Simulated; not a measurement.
## 1T-GeI2 monolayer in a perpendicular field

Aim: how the 1T-GeI2 monolayer screens a field along its normal, and what the field does to its bands. A positive field points along +c.

Calculated with an electronic-structure code; plane-wave DFT, PBE-D4, built-in PAW, in the first sound run; inputs show where later runs differ.

### 1. Starting point

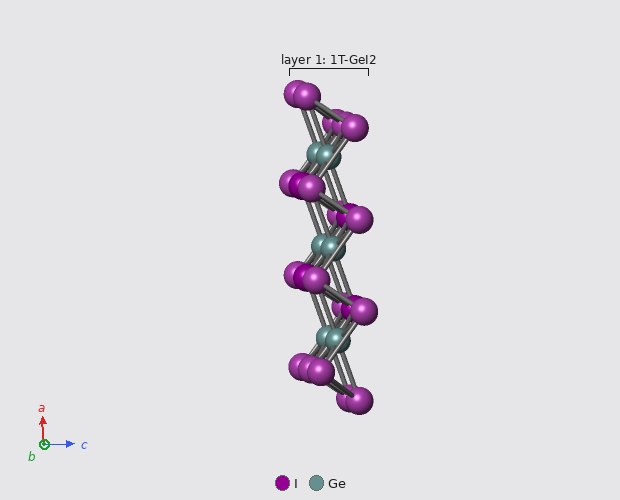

The starting structure, seen from the side, with the c axis across the page (iodine purple, germanium teal). 2×1×1 cells are drawn. Some periodic images of atoms are drawn too.

The cell holds 3 atoms: 2 I and 1 Ge. Its edges and angles: a = 4.330 Å, b = 4.330 Å, c = 34.589 Å, α = 90.0°, β = 90.0°, γ = 120.0°. Vacuum lies along c.

### 2. Relaxing the slab

The starting cell is a guess, so the in-plane lattice and the atoms are relaxed first, with the slab cut off from its images along the normal.

File input.yaml:

```yaml
crystal:
  lattice:
    - [4.33, 0.0, 0.0]
    - [-2.165, 3.7498899984, 0.0]
    - [0.0, 0.0, 34.5888543835]
  atoms:
    - { symbol: I, position: [0.6666666667, 0.3333333333, 0.4741411733] }
    - { symbol: Ge, position: [0.0, 0.0, 0.5] }
    - { symbol: I, position: [0.3333333333, 0.6666666667, 0.5258588267] }
  periodic: [true, true, false]
kpoints:
  mp_grid: { grid: [12, 12, 1] }
hamiltonian:
  xc: pbe
  dispersion: d4
scf:
  occupations: { method: fermi_dirac, width: 0.05 }
  convergence: { dr2_threshold: 1.0e-09 }
relax:
  f_tol: 0.004
  max_steps: 90
  cell: {}
output:
  write_potential: true
  write_density: true
  volumetric_format: npy
```

Launch:

```
$ dft run input.yaml --threads 4 --pin off --max-ram 6144MiB --backend cpu --events-out ev --progress --plain --runs-dir out
```

Numbers of over 12 decimals in the logs are rounded to 6 here.

Output:

```text
Warning: relax.cell: scf.convergence.dr2_threshold = 1e-9 eV is looser than the 2.15862920333e-10 eV advised for a relaxation that steers and ends on the stress (1e-10 eV for each atom of the cell: 3, times the square of relax.cell.stress_2d_tol = 0.05 N/m over 11.8 Å (the atoms' height at the walk's start and 5 Å past either face), 4.241e-2 GPa, over a crystal's default 0.05). What an SCF threshold leaves in a stress goes as its square root, and in the free energy as the threshold itself, and one threshold admits the most on a small cell: [figures from the program's tests cut] Set scf.convergence.dr2_threshold to 2.15862920333e-10 eV or tighter. [rest of the remark cut]
Engine: dft, x86_64-unknown-linux-gnu
Pseudopotentials: kind: paw
Pseudopotential: I, paw, valence charge 17, recommended cutoff 420 eV (normal), I.paw
Pseudopotential: Ge, paw, valence charge 14, recommended cutoff 420 eV (normal), Ge.paw
Functional definition: PBE
  parameter kappa = 0.804
  parameter beta = 0.066725
  exchange = pbe_x(kappa = kappa, mu = beta*pi^2/3)
  correlation = pbe_c(beta = beta)
Crystal: 3 atoms, lattice volume = 561.620 Å³
Basis set: ecut = 420 eV, 10993 PW (Γ), exchange–correlation on 60×60×480 points (8 copies of the dense FFT grid, shifted against one another)
Bands: 29, of which v1, the nominal top of the filled ones, is band 24 counted from 1 (23 counted from 0)
Symmetry: 12 space group operations
Space group: P-3m1 (ITA 164), of the structure as read, at distance tolerance 8.3e-5 Å
k-points: 19 of 144
Non-local potential: I, projectors of the file, l = 0: 2, l = 1: 2, l = 2: 2, l = 3: 2
Non-local potential: Ge, projectors of the file, l = 0: 2, l = 1: 2, l = 2: 3, l = 3: 1
PAW form: soft (Blöchl's): semilocal exchange-correlation on the pseudo side does not see the compensation charge
PAW one-centre angular grid: I, 590 points (default); XC on 64 Gauss nodes
PAW one-centre angular grid: Ge, 590 points (default); XC on 64 Gauss nodes
Initial density: superposition of atomic densities (neutral atoms: chi_scale 0, normalization atom), corrected by the library's trained network
Initial wavefunctions: pseudopotential atomic-orbital guess
Functional: x = pbe(κ = 0.804, μ = 0.219515), c = pbe(β = 0.066725)
SCF iter   1: F=—  HF=-19318.874744 eV  |F-HF|=—  |Δ(HF+E_count)|=         —  Δρ=1.51e-3  dr2=1.35e-2  ethr=1.77e-3  ⟨swp⟩=18.6  Hψ=4231  notcnv=0
preconditioner: auto → Resta (q_TF=auto, 1.811 Å⁻¹)  ε∞=1.4  [insulator: Δε(μ)=0.844 eV  Ē_g=9.770 eV  σ=0.050 eV  W_gap=1.00  n_scr=60 (ndim 8)  ℏωp=6.5 eV  f_vac=0.826  D(μ)=0.00/eV (n_scr^D=0)  ε∞_Penn≈1.4  vacuum switching on, ρ_ref=6.9e-3 e/Å³]
SCF iter   2: F=—  HF=-19318.871949 eV  |F-HF|=—  |Δ(HF+E_count)|=   2.79e-3  Δρ=7.56e-4  dr2=1.94e-3  ethr=2.82e-5  ⟨swp⟩=4.4  Hψ=1676  notcnv=0  defer=9
SCF iter   3: F=—  HF=-19318.873012 eV  |F-HF|=—  |Δ(HF+E_count)|=   1.06e-3  Δρ=2.27e-4  dr2=2.39e-4  ethr=4.04e-6  ⟨swp⟩=3.5  Hψ=1162  notcnv=0  defer=9
SCF iter   4: F=—  HF=-19318.873229 eV  |F-HF|=—  |Δ(HF+E_count)|=   2.17e-4  Δρ=3.82e-5  dr2=1.17e-5  ethr=4.97e-7  ⟨swp⟩=4.4  Hψ=1434  notcnv=0  defer=9
SCF iter   5: F=—  HF=-19318.873226 eV  |F-HF|=—  |Δ(HF+E_count)|=   2.88e-6  Δρ=1.28e-5  dr2=1.09e-6  ethr=2.44e-8  ⟨swp⟩=3.8  Hψ=1207  notcnv=0  defer=9
SCF iter   6: F=—  HF=-19318.873297 eV  |F-HF|=—  |Δ(HF+E_count)|=   7.07e-5  Δρ=3.03e-6  dr2=5.78e-8  ethr=2.27e-9  ⟨swp⟩=3.1  Hψ=964  notcnv=0  defer=9
SCF iter   7: F=—  HF=-19318.873297 eV  |F-HF|=—  |Δ(HF+E_count)|=   1.36e-7  Δρ=1.33e-6  dr2=6.79e-9  ethr=1.20e-10  ⟨swp⟩=3.1  Hψ=1218  notcnv=0  defer=9
SCF iter   8: F=-19318.873297 eV  HF=-19318.873297 eV  |F-HF|=3.65e-9  |Δ(HF+E_count)|=   1.53e-8  Δρ=2.44e-7  dr2=3.00e-10  ethr=2.08e-12  ⟨swp⟩=13.1  Hψ=4206  notcnv=0
SCF 1 converged in 8 iterations: F = -19318.873297 eV  dr2 = 3.00e-10
  greatest PAW one-centre occupation: 0.999 electrons in one spin orbital (limit 2), on the I atom at site 2 (counted from 0), in its partial waves of l = 2
relax step   1: F+E_penalty+E_count = -19318.87329705 eV  Δ(F+E_penalty+E_count) = +0.000e0 eV  max|allowed force component| = 4.983e0 eV/Å  Δτ_max = 0.0000 Å  P = +16.282 N/m  Ω = 561.620 Å³  fix = [c, alpha, beta]  reactions: c +0.000 N/m  (8 SCF iters, accepted)
Crystal: 3 atoms, lattice volume = 572.079 Å³
Basis set: ecut = 420 eV, 11245 PW (Γ), exchange–correlation on 60×60×480 points (8 copies of the dense FFT grid, shifted against one another)
Initial density: handed on by an earlier stage of this run
Initial wavefunctions: those handed on with the density
iter 1 solved again at ethr=1.16e-4 eV; its pass at ethr=3.10e-3 eV (dr2=5.55e-2 eV) is discarded
SCF iter   1: F=—  HF=-19320.765334 eV  |F-HF|=—  |Δ(HF+E_count)|=         —  Δρ=2.18e-3  dr2=5.59e-2  ethr=1.16e-4  ⟨swp⟩=2.9  Hψ=4260  notcnv=0
preconditioner: auto → Resta (q_TF=auto, 1.805 Å⁻¹)  ε∞=1.4  [insulator: Δε(μ)=1.114 eV  Ē_g=9.873 eV  σ=0.050 eV  W_gap=1.00  n_scr=60 (ndim 8)  ℏωp=6.6 eV  f_vac=0.820  D(μ)=0.00/eV (n_scr^D=0)  ε∞_Penn≈1.4  vacuum switching on, ρ_ref=7.1e-3 e/Å³]
SCF iter   2: F=—  HF=-19320.750587 eV  |F-HF|=—  |Δ(HF+E_count)|=   1.47e-2  Δρ=8.97e-4  dr2=3.21e-3  ethr=1.16e-4  ⟨swp⟩=3.9  Hψ=1041  notcnv=0
SCF iter   3: F=—  HF=-19320.749940 eV  |F-HF|=—  |Δ(HF+E_count)|=   6.47e-4  Δρ=4.09e-4  dr2=6.25e-4  ethr=6.68e-6  ⟨swp⟩=2.8  Hψ=1107  notcnv=0
SCF iter   4: F=—  HF=-19320.750017 eV  |F-HF|=—  |Δ(HF+E_count)|=   7.72e-5  Δρ=1.59e-4  dr2=8.47e-5  ethr=1.30e-6  ⟨swp⟩=2.7  Hψ=917  notcnv=0
SCF iter   5: F=—  HF=-19320.750036 eV  |F-HF|=—  |Δ(HF+E_count)|=   1.89e-5  Δρ=3.11e-5  dr2=3.32e-6  ethr=1.76e-7  ⟨swp⟩=2.8  Hψ=1190  notcnv=0
SCF iter   6: F=—  HF=-19320.750108 eV  |F-HF|=—  |Δ(HF+E_count)|=   7.20e-5  Δρ=8.16e-6  dr2=2.53e-7  ethr=6.91e-9  ⟨swp⟩=3.6  Hψ=1252  notcnv=0
SCF iter   7: F=—  HF=-19320.750108 eV  |F-HF|=—  |Δ(HF+E_count)|=   1.16e-7  Δρ=1.60e-6  dr2=1.67e-8  ethr=5.26e-10  ⟨swp⟩=3.8  Hψ=1317  notcnv=0
SCF iter   8: F=-19320.750108 eV  HF=-19320.750108 eV  |F-HF|=1.44e-9  |Δ(HF+E_count)|=   1.90e-9  Δρ=3.09e-7  dr2=4.71e-10  ethr=2.08e-12  ⟨swp⟩=10.3  Hψ=4360  notcnv=0
SCF 2 converged in 8 iterations: F = -19320.750108 eV  dr2 = 4.71e-10
relax step   2: F+E_penalty+E_count = -19320.75010829 eV  Δ(F+E_penalty+E_count) = -1.877e0 eV  max|allowed force component| = 3.310e0 eV/Å  Δτ_max = 0.1995 Å  P = +8.370 N/m  Ω = 572.079 Å³  energy of the carried Pulay correction = -2.802e-4 eV  fix = [c, alpha, beta]  reactions: c +0.000 N/m  (8 SCF iters, accepted)
Crystal: 3 atoms, lattice volume = 575.932 Å³
[...]
SCF iter   3: F=—  HF=-19321.819365 eV  |F-HF|=—  |Δ(HF+E_count)|=   3.07e-4  Δρ=4.13e-4  dr2=6.23e-4  ethr=5.77e-6  ⟨swp⟩=3.9  Hψ=1295  notcnv=0
SCF iter   4: F=—  HF=-19321.819419 eV  |F-HF|=—  |Δ(HF+E_count)|=   5.38e-5  Δρ=7.36e-5  dr2=2.29e-5  ethr=1.30e-6  ⟨swp⟩=2.4  Hψ=711  notcnv=0
SCF iter   5: F=—  HF=-19321.819409 eV  |F-HF|=—  |Δ(HF+E_count)|=   9.62e-6  Δρ=1.96e-5  dr2=1.76e-6  ethr=4.77e-8  ⟨swp⟩=4.0  Hψ=1266  notcnv=0
SCF iter   6: F=—  HF=-19321.819476 eV  |F-HF|=—  |Δ(HF+E_count)|=   6.70e-5  Δρ=6.93e-6  dr2=1.06e-7  ethr=3.66e-9  ⟨swp⟩=3.0  Hψ=980  notcnv=0
SCF iter   7: F=—  HF=-19321.819476 eV  |F-HF|=—  |Δ(HF+E_count)|=   9.73e-8  Δρ=9.71e-7  dr2=3.07e-9  ethr=2.21e-10  ⟨swp⟩=3.2  Hψ=1033  notcnv=0
SCF iter   8: F=-19321.819476 eV  HF=-19321.819476 eV  |F-HF|=1.43e-9  |Δ(HF+E_count)|=   6.04e-9  Δρ=2.92e-7  dr2=3.73e-10  ethr=2.08e-12  ⟨swp⟩=11.0  Hψ=3722  notcnv=0
SCF 3 converged in 8 iterations: F = -19321.819476 eV  dr2 = 3.73e-10
relax step   3: F+E_penalty+E_count = -19321.81947600 eV  Δ(F+E_penalty+E_count) = -1.069e0 eV  max|allowed force component| = 1.993e0 eV/Å  Δτ_max = 0.1949 Å  P = +3.683 N/m  Ω = 575.932 Å³  energy of the carried Pulay correction = -3.821e-4 eV  fix = [c, alpha, beta]  reactions: c +0.000 N/m  (8 SCF iters, accepted)
[...]
relax step   4: F+E_penalty+E_count = -19322.37621601 eV  Δ(F+E_penalty+E_count) = -5.567e-1 eV  max|allowed force component| = 9.115e-1 eV/Å  Δτ_max = 0.1948 Å  P = +0.822 N/m  Ω = 575.000 Å³  energy of the carried Pulay correction = -3.576e-4 eV  fix = [c, alpha, beta]  reactions: c +0.000 N/m  (8 SCF iters, accepted)
[...]
relax step   5: F+E_penalty+E_count = -19322.57368653 eV  Δ(F+E_penalty+E_count) = -1.975e-1 eV  max|allowed force component| = 1.019e-1 eV/Å  Δτ_max = 0.2000 Å  P = -0.611 N/m  Ω = 560.700 Å³  energy of the carried Pulay correction = +2.491e-5 eV  fix = [c, alpha, beta]  reactions: c -0.000 N/m  (9 SCF iters, accepted)
[...]
relax step   6: F+E_penalty+E_count = -19322.59130974 eV  Δ(F+E_penalty+E_count) = -1.762e-2 eV  max|allowed force component| = 3.787e-2 eV/Å  Δτ_max = 0.0557 Å  P = -0.561 N/m  Ω = 547.818 Å³  energy of the carried Pulay correction = +3.779e-4 eV  fix = [c, alpha, beta]  reactions: c -0.000 N/m  (8 SCF iters, accepted)
[...]
relax step   7: F+E_penalty+E_count = -19322.59811412 eV  Δ(F+E_penalty+E_count) = -6.804e-3 eV  max|allowed force component| = 4.363e-2 eV/Å  Δτ_max = 0.0003 Å  P = -0.105 N/m  Ω = 537.134 Å³  energy of the carried Pulay correction = +6.769e-4 eV  fix = [c, alpha, beta]  reactions: c -0.000 N/m  (8 SCF iters, accepted)
[...]
relax step   8: F+E_penalty+E_count = -19322.59982670 eV  Δ(F+E_penalty+E_count) = -1.713e-3 eV  max|allowed force component| = 3.426e-3 eV/Å  Δτ_max = 0.0229 Å  P = +0.011 N/m  Ω = 530.293 Å³  energy of the carried Pulay correction = +8.715e-4 eV  fix = [c, alpha, beta]  reactions: c +0.000 N/m  (7 SCF iters, accepted)
Initial wavefunctions: pseudopotential atomic-orbital guess (no wavefunctions were taken with the density)
iter 1 solved again at ethr=2.92e-6 eV; its pass at ethr=3.10e-3 eV (dr2=1.40e-3 eV) is discarded
SCF iter   1: F=—  HF=-19322.599206 eV  |F-HF|=—  |Δ(HF+E_count)|=         —  Δρ=1.58e-5  dr2=2.26e-7  ethr=2.92e-6  ⟨swp⟩=4.1  Hψ=5351  notcnv=0
eigensolver tolerance schedule: the retry pair's looser diagonalisation over-reported the residual by 6195.25 of it (diagonalisation noise at an unbounded share of the residual, at the tolerance the schedule requests for it); recorded, not acted on — ethr = c·dr2/N_el stays at c = 1.0e-1
preconditioner: auto → Resta (q_TF=auto, 1.828 Å⁻¹)  ε∞=1.6  [insulator: Δε(μ)=2.166 eV  Ē_g=9.138 eV  σ=0.050 eV  W_gap=1.00  n_scr=62 (ndim 8)  ℏωp=6.8 eV  f_vac=0.784  D(μ)=0.00/eV (n_scr^D=0)  ε∞_Penn≈1.6  vacuum switching on, ρ_ref=6.1e-3 e/Å³]
SCF iter   2: F=—  HF=-19322.599123 eV  |F-HF|=—  |Δ(HF+E_count)|=   8.37e-5  Δρ=1.04e-5  dr2=1.94e-7  ethr=4.71e-10  ⟨swp⟩=5.1  Hψ=1758  notcnv=0
SCF iter   3: F=—  HF=-19322.599123 eV  |F-HF|=—  |Δ(HF+E_count)|=   6.78e-8  Δρ=3.59e-6  dr2=3.57e-8  ethr=4.05e-10  ⟨swp⟩=2.0  Hψ=817  notcnv=0
SCF iter   4: F=—  HF=-19322.599123 eV  |F-HF|=—  |Δ(HF+E_count)|=   1.64e-8  Δρ=9.84e-7  dr2=2.08e-8  ethr=7.44e-11  ⟨swp⟩=3.0  Hψ=924  notcnv=0
SCF iter   5: F=-19322.599123 eV  HF=-19322.599123 eV  |F-HF|=6.18e-11  |Δ(HF+E_count)|=   3.34e-9  Δρ=2.62e-7  dr2=2.76e-10  ethr=2.08e-12  ⟨swp⟩=14.4  Hψ=4395  notcnv=0
SCF 9 converged in 5 iterations: F = -19322.599123 eV  dr2 = 2.76e-10
relax step   9: F+E_penalty+E_count = -19322.59912283 eV  Δ(F+E_penalty+E_count) = +7.039e-4 eV  max|allowed force component| = 3.412e-3 eV/Å  Δτ_max = 0.0000 Å  P = +0.008 N/m  Ω = 530.293 Å³  fix = [c, alpha, beta]  reactions: c +0.000 N/m  stress off target by 7.92e-3 N/m on what of the cell is left free  SCF on the basis re-selected at this cell (its energy is not comparable with the rows above)  (5 SCF iters)
basis re-selected at this cell: Δ(F+E_penalty+E_count) = +7.039e-4 eV, ΔP = -0.003 N/m vs the last step (what re-selecting the basis moved, of the pressure what is left beyond the Pulay correction that the steps carried, after the strain that the cell walked since its last selection, with what the two solves' SCF thresholds leave and, on support functions, any second-order correction that the steps lacked; it is no m [...]
SCF converged after 5 iterations
Free energy (F): -19322.599123 eV
Harris-Foulkes:  -19322.599123 eV  (|F-HF|=6.18e-11)
Internal energy: -19322.599123 eV  (E = F + TS)
E sigma→0 (E₀):  -19322.599123 eV
Fermi energy:    -4.638695 eV
--- Per-component energies (eV) ---
  E_band       = -1489.209134
  E_kinetic    = 485.311810
  E_local      = -99430.032385  (includes V_loc(G=0)·N_el)
  E_nonlocal   = 230.006266
  E_hartree    = 49338.425043
  E_xc         = -330.625173
  E_vxc        = -319.950637  (∫ρ·V_xc dr)
  E_paw        = -11644.395984  (= ΣΔE_a)
  E_vpaw       = -1131.392770  (= ΣTr[D̂ρ^β])
  E_aug_tail   = 0.000270  (compensation charges beyond the density's cutoff)
  E_ewald      = 42029.490526
  E_disp       = -0.779496  (pairwise vdW)
  E_smearing   = -0.000000  (= −TS)
  E_closure    = -0.000000  (closes the sum)
  Σ components = -19322.599123   (vs F -19322.599123, Δ=0.00e0)
--- Forces (eV/Å), atoms counted from 1 ---
  atom   1  I      0.00000000     0.00000000     0.00341190
  atom   2  Ge     0.00000000     0.00000000     0.00000000
  atom   3  I      0.00000000    -0.00000000    -0.00341190
  max |Σ_I F_I| component: 6.94e-18 eV/Å
--- 2D stress c σ (N/m, compression-positive) ---
        0.007925      -0.000000       0.000000
       -0.000000       0.007925       0.000000
        0.000000       0.000000       0.000000
  P = ½ c Tr σ = 0.0079 N/m
--- Band table (eV; the first three rows and the last of 19) ---
  k-point 0: bands = [... 20 lower, -6.8630, -6.6212, -6.6212, -6.3305, -3.6258, -3.0538, -3.0538, -0.5931, ... 1 higher]
  k-point 1: bands = [... 20 lower, -7.0341, -6.8871, -6.5685, -5.9708, -3.3751, -3.0364, -2.9630, -0.4666, ... 1 higher]
  k-point 2: bands = [... 20 lower, -7.3356, -7.2978, -6.5721, -5.8069, -3.2429, -2.7434, -2.5366, -0.2817, ... 1 higher]
  k-point 18: bands = [... 20 lower, -8.9262, -7.2770, -7.2770, -6.1553, -2.2519, -2.2519, -1.7385, 1.3787, ... 1 higher]
--- Relaxed structure (8 steps of the walk, 8 accepted, 1 SCFs on fresh bases) ---
  F+E_penalty+E_count = -19322.59912283 eV   max|allowed force component| = 3.412e-3 eV/Å   (the final SCF, on the basis selected at the relaxed cell)
  cell:  # Å, volume = 530.2925 Å³
    - [4.207502, 0, 0]
    - [-2.103751, 3.643804, 0]
    - [0, 0, 34.5888543835]
  atoms:
    - { symbol: I, position: [0.666667, 0.333333, 0.449063] }
    - { symbol: Ge, position: [0, 0, 0.5] }
    - { symbol: I, position: [0.333333, 0.666667, 0.550937] }
```

It took 82 s on 4 threads of Intel Xeon at 2.70GHz, shared host; peak memory 1 GiB.

Step by step:

```csv
step,energy less that of the first step (eV),largest force component (eV/Å),volume (Å³)
1,0.0000,4.9833,561.62
2,-1.8768,3.3097,572.08
3,-2.9462,1.9933,575.93
4,-3.5029,0.9115,575.00
5,-3.7004,0.1019,560.70
6,-3.7180,0.0379,547.82
7,-3.7248,0.0436,537.13
8,-3.7265,0.0034,530.29
9*,-3.7258,0.0034,530.29
```

Relaxation steps marked * repeat the geometry before them on a plane-wave basis chosen anew for their cell, so energy and pressure can jump there.

The run keeps the 12 symmetry operations that it works with, so distortions that break them were not tested.

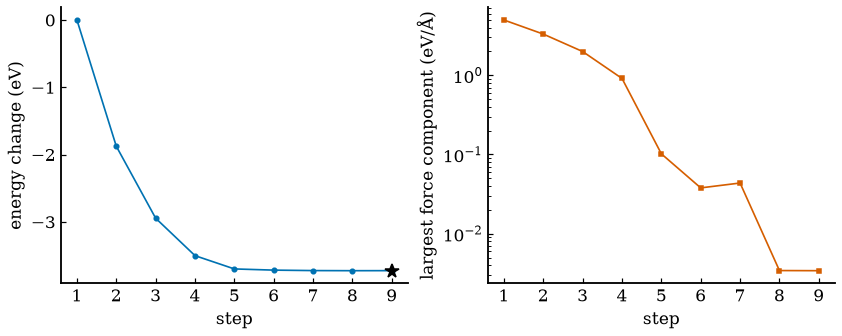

Energy and largest force along the relaxation. Stars mark steps on a basis chosen anew.

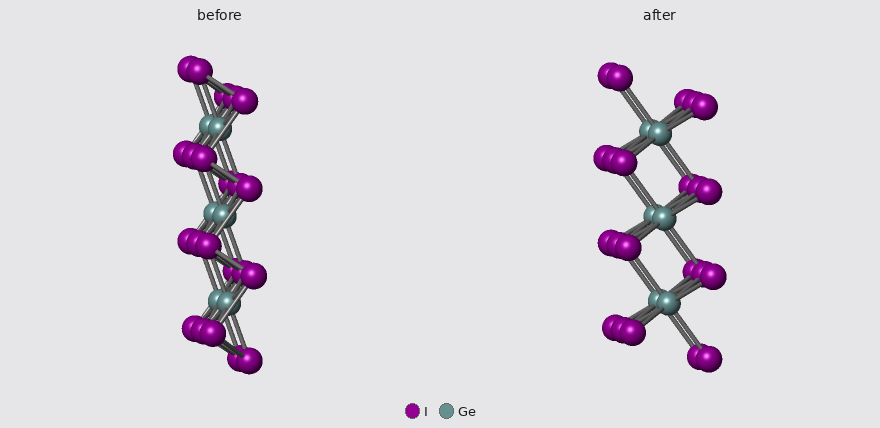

Before and after, at one scale.

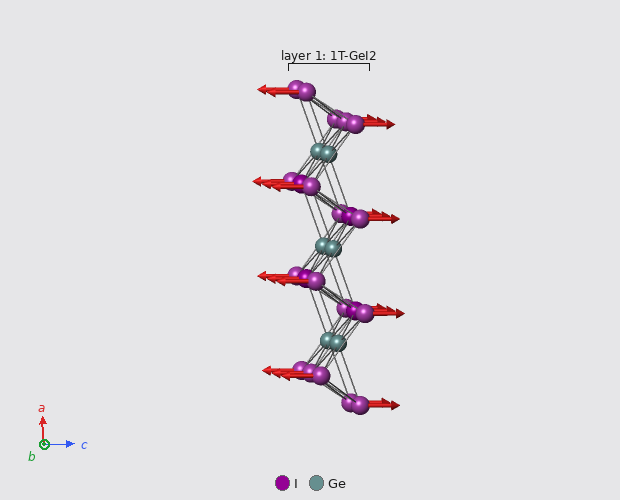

Displacements in the relaxation, exaggerated, measured against the changing cell; the longest in the cell stands for 0.87 Å. 2×1×1 cells are drawn. Some periodic images of atoms are drawn too.

```csv
cell as run,before,after,change
a (Å),4.330,4.208,-2.8 %
b (Å),4.330,4.208,-2.8 %
```

The atoms that moved most (Å, along periodic axes as changes of fractional coordinates times the final cell, across vacuum about the mean position):

```csv
atom,dx,dy,dz,length
I1,0.000,0.000,-0.867,0.867
I3,0.000,0.000,0.867,0.867
```

Final coordinates:

```xyz
3
Lattice="4.2075 0.0000 0.0000 -2.1038 3.6438 0.0000 0.0000 0.0000 34.5889" Properties=species:S:1:pos:R:3
I     2.1038    1.2146   15.5326
Ge    0.0000    0.0000   17.2944
I     0.0000    2.4292   19.0563
```

Numbers from this step:

| Item | Value |
| --- | --- |
| gap on the k-mesh | 2.166 eV |

The lattice constant a goes from 4.330 to 4.208 Å.

[end of part 1 of 3]

[Logs are printed without paths, hosts, clocks, repeated set-up lines and the standing remarks that a program may print on its own settings, such as how far it seeks lower states.]

[Hosts, paths, dates, database ids (printed as entryN), source tags and the programs' standing remarks are cut or masked in the printed files.]

[Maps of the electrostatic potential energy from the program leave out the sawtooth potential of an applied field or a dipole correction, so their vacuum need not be flat; planar profiles and work functions include it.]
